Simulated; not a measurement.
# States layer by layer in C/Pd(111)

The density of states of C/Pd(111), projected onto the atoms of each layer (PBE, 6 × 6 k-points in the plane). Symbols along the top name the layers, the dashed line is the Fermi level. The brightest or darkest 1 % of values share one colour.

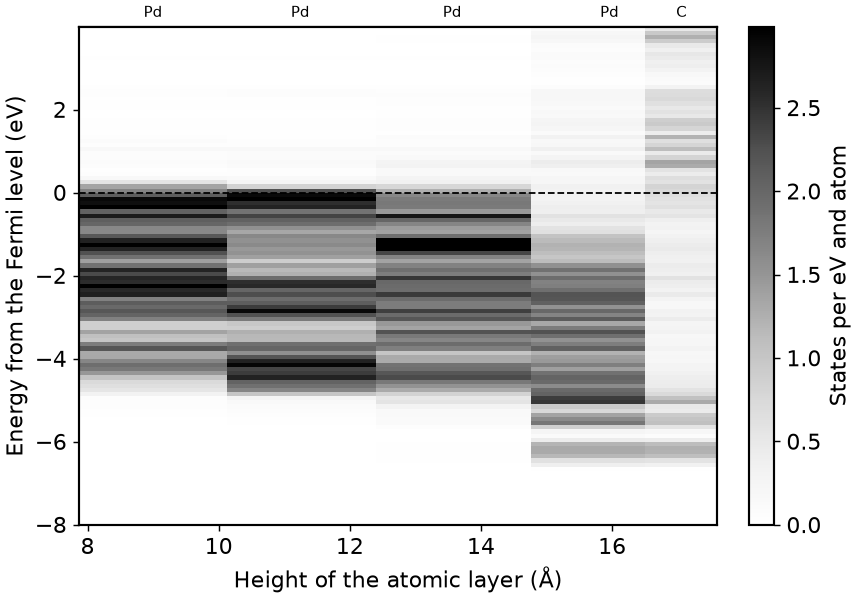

Within 1 eV of the Fermi level the Pd layers at 9.0 and 11.2 Å have the most states, 1.37 per eV and atom, and the Pd layer at 16.0 Å the fewest, 0.36. There is one C atom to 13.1 Å² of surface. C sits on the upper face alone, in fcc hollows; whether it would rather sit elsewhere isn't told here. The lower face is bare.

Values given without a source come from calculations.

Cost of the run (relaxation of atoms and DOS, PBE, Pd8C, 18 atoms, k-mesh 6×6×1, cutoff 420 eV): 5.8 min of wall time on 4 threads of Arm Neoverse V1, shared host.
